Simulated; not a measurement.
# Single-point calculation, with input and output: Os

System: Os (Fm-3m, 1 atom in the cell).
Method: DFT, PBE, PAW with the program's default frozen-core files, scalar-relativistic, no spin polarisation.

Its volume is 0.51 times that of the source entry. It belongs to a series of runs on one base structure; here: volume scaled by 0.51, to set the pressure.

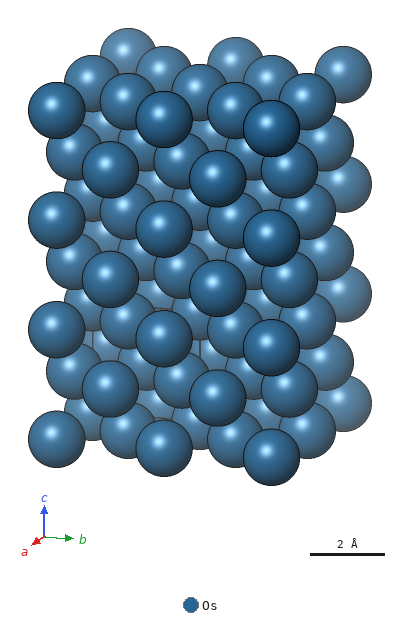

Fig. 1: The input geometry (spheres-only view of the cell 4 times as large as that of the calculation, set on its symmetry axes, repeated 2 × 2 × 3, seen slightly off an axis). An atom can appear more than once, as a periodic image.

## Input file
```yaml
crystal:
  lattice:
    - [0.0, 1.5405603263, 1.5405603263]
    - [1.5405603263, 0.0, 1.5405603263]
    - [1.5405603263, 1.5405603263, 0.0]
  atoms:
    - { symbol: Os, position: [0.0, 0.0, 0.0] }
kpoints:
  mp_grid: { grid: [21, 21, 21] }
scf:
  occupations: { method: fermi_dirac, width: 0.1 }
hamiltonian:
  xc: pbe
  pseudopotentials: { kind: paw }
output:
  forces: true
  stress: true
  eigenvalues: true
```

Machine: 1 thread of Arm Neoverse V2, 24 GiB of memory available, shared host.

Command:
```bash
dft run input.yaml --threads 1 --pin off --max-ram 3584MiB --backend cpu --events-out ev --progress --plain --runs-dir out
```

## Log
```
Engine: dft, aarch64-unknown-linux-gnu
Pseudopotentials: kind: paw
Pseudopotential: Os, paw, valence charge 16, recommended cutoff 420 eV (normal), Os.paw
Functional definition: PBE
  parameter kappa = 0.804
  parameter beta = 0.06672455060314922
  exchange = pbe_x(kappa = kappa, mu = beta*pi^2/3)
  correlation = pbe_c(beta = beta)
Crystal: 1 atoms, lattice volume = 7.313 Å³
Basis set: ecut = 420 eV, 137 PW (Γ), exchange–correlation on 30×30×30 points (8 copies of the dense FFT grid, shifted against one another)
Bands: 12, of which v1, the nominal top of the filled ones, is band 8 counted from 1 (7 counted from 0)
Symmetry: 48 space group operations
Space group: Fm-3m (ITA 225), of the structure as read, at distance tolerance 1.9e-5 Å
k-points: 286 of 9261
Non-local potential: Os, projectors of the file, l = 0: 3, l = 1: 2, l = 2: 2, l = 3: 1
PAW form: soft (Blöchl's): semilocal exchange-correlation on the pseudo side does not see the compensation charge
PAW one-centre angular grid: Os, 590 points (default); XC on 64 Gauss nodes
Initial density: superposition of atomic densities (neutral atoms: chi_scale 0, normalization atom), corrected by the library's trained network
Initial wavefunctions: pseudopotential atomic-orbital guess
Functional: x = pbe(κ = 0.804, μ = 0.2195149727645171), c = pbe(β = 0.06672455060314922)
SCF iter   1: F=—  HF=-11377.087222 eV  |F-HF|=—  |Δ(HF+E_count)|=         —  Δρ=6.90e-1  dr2=1.62e1  ethr=1.77e-3  ⟨swp⟩=5.0  Hψ=19220  notcnv=0
preconditioner: auto → none  [metal: Δε(μ)=0.018 eV  Ē_g=21.380 eV  σ=0.100 eV  W_gap=0.04  n_scr=0 (ndim 8)  ℏωp=38.8 eV  f_vac=0.000  D(μ)=0.38/eV (n_scr^D=0)]
SCF iter   2: F=—  HF=-11370.791518 eV  |F-HF|=—  |Δ(HF+E_count)|=    6.30e0  Δρ=2.63e-1  dr2=1.74e0  ethr=1.77e-3  ⟨swp⟩=3.0  Hψ=10208  notcnv=0  defer=28
SCF iter   3: F=—  HF=-11370.191744 eV  |F-HF|=—  |Δ(HF+E_count)|=   6.00e-1  Δρ=4.54e-2  dr2=3.71e-2  ethr=1.77e-3  ⟨swp⟩=2.7  Hψ=7262  notcnv=0  defer=27
SCF iter   4: F=—  HF=-11370.183958 eV  |F-HF|=—  |Δ(HF+E_count)|=   7.79e-3  Δρ=3.18e-3  dr2=1.89e-4  ethr=2.32e-4  ⟨swp⟩=1.0  Hψ=4571  notcnv=0  defer=27
SCF iter   5: F=—  HF=-11370.183950 eV  |F-HF|=—  |Δ(HF+E_count)|=   8.20e-6  Δρ=2.46e-4  dr2=8.27e-7  ethr=1.18e-6  ⟨swp⟩=2.4  Hψ=5512  notcnv=0  defer=27
SCF iter   6: F=—  HF=-11370.183950 eV  |F-HF|=—  |Δ(HF+E_count)|=   2.42e-7  Δρ=2.26e-5  dr2=4.65e-9  ethr=6.25e-10  ⟨swp⟩=6.3  Hψ=18388  notcnv=0
SCF iter   7: F=-11370.183950 eV  HF=-11370.183950 eV  |F-HF|=5.46e-12  |Δ(HF+E_count)|=   2.40e-9  Δρ=9.29e-7  dr2=1.25e-11  ethr=2.91e-11  ⟨swp⟩=1.2  Hψ=10289  notcnv=0
SCF 1 converged in 7 iterations: F = -11370.183950 eV  dr2 = 1.25e-11
  greatest PAW one-centre occupation: 1.012 electrons in one spin orbital (limit 2), on the Os atom at site 0 (counted from 0), in its partial waves of l = 1
```

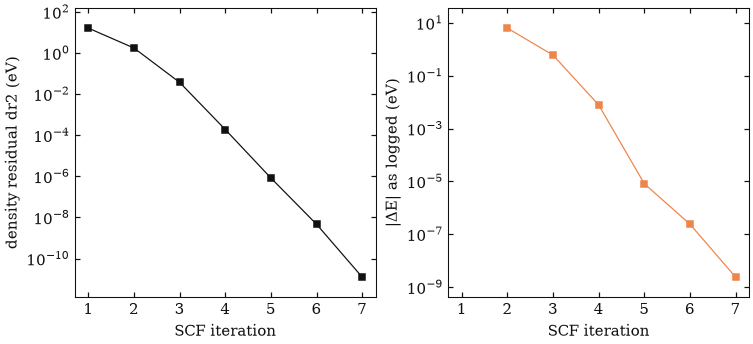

Fig. 2: Convergence of the self-consistent field: density residual dr2 and size of the energy change against the SCF iteration. The residual falls at every step.

```
SCF converged after 7 iterations
Free energy (F): -11370.183950 eV
Harris-Foulkes:  -11370.183950 eV  (|F-HF|=5.46e-12)
Internal energy: -11370.172813 eV  (E = F + TS)
E sigma→0 (E₀):  -11370.178381 eV
Entropy (-TS):   -0.011137 eV (-11.137 meV/atom)
Fermi energy:    53.256802 eV
--- Per-component energies (eV) ---
  E_band       = 318.783737
  E_kinetic    = 625.147749
  E_local      = -129.565885  (includes V_loc(G=0)·N_el)
  E_nonlocal   = 13.507562
  E_hartree    = 169.877932
  E_xc         = -282.717767
  E_vxc        = -305.403625  (∫ρ·V_xc dr)
  E_paw        = -9023.715746  (= ΣΔE_a)
  E_vpaw       = -224.657812  (= ΣTr[D̂ρ^β])
  E_aug_tail   = -0.000133  (compensation charges beyond the density's cutoff)
  E_ewald      = -2742.706525
  E_smearing   = -0.011137  (= −TS)
  E_closure    = 0.000000  (closes the sum)
  Σ components = -11370.183950   (vs F -11370.183950, Δ=0.00e0)
--- Forces (eV/Å), atoms counted from 1 ---
  atom   1  Os    -0.00000000     0.00000000    -0.00000000
  max |Σ_I F_I| component: 8.63e-32 eV/Å
--- Stress (GPa, compression-positive) ---
     1180.694335       0.000000      -0.000000
        0.000000    1180.694335       0.000000
       -0.000000       0.000000    1180.694335
  P = ⅓ Tr σ = 1180.6943 GPa (11806.943 kbar)
--- Band table (eV; the first three rows and the last of 286) ---
  k-point 0: bands = ["-36.2601", "8.0768", "8.0768", "8.0768", "37.5534", "45.3752", "45.3752", "45.3752", "53.1084", "53.1084", "63.3111", "73.4842"]
  k-point 1: bands = ["-36.2295", "7.8598", "8.0531", "8.0531", "37.8203", "45.2174", "45.4927", "45.4927", "52.9563", "52.9563", "63.7692", "72.7145"]
  k-point 2: bands = ["-36.1399", "7.2472", "7.9844", "7.9844", "38.5303", "44.8684", "45.8119", "45.8119", "52.5833", "52.5833", "65.0119", "71.2167"]
  k-point 285: bands = ["-34.2750", "2.6719", "3.0391", "4.9989", "40.1373", "44.0989", "45.3973", "50.5183", "61.3645", "70.9549", "72.2914", "73.9645"]
```

## Key numbers

```csv
quantity,value
outcome,converged
space group (tolerance 0.01 Å),Fm-3m (225)
electrons treated,16
free energy,−11370.1839 eV
Fermi energy,53.257 eV
pressure,1180.69 GPa
largest force (length of the vector),under 0.001 eV/Å
wall time,1.8 s
peak memory,0.28 GiB
```

## Notes

Spin–orbit coupling is left out, which matters for Os. The cell is under a pressure of 1181 GPa at this level, so it is not at its equilibrium volume.
